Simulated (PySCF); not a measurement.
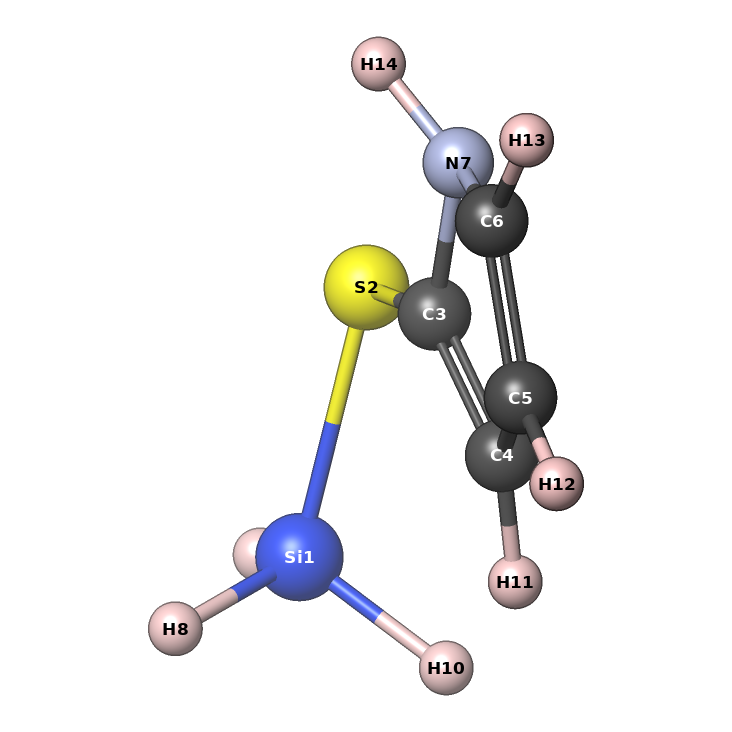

S2 lies behind C3. The molecule seen a little off the C3–S2 bond, C3 in front. Atoms fade into the background with distance from the viewer. Geometry: a frame of a GFN2-xTB molecular-dynamics simulation, not a minimum.

Q: What is the torsion angle N7–C3–S2–Si1? The sign is positive where the front bond must turn clockwise to cover the back bond.

A: −169°, antiperiplanar (anti).

The PBE0/pcSseg-1 NMR shielding run behind this (14 atoms in its input) took 49 s of wall time on one thread (processor not recorded).
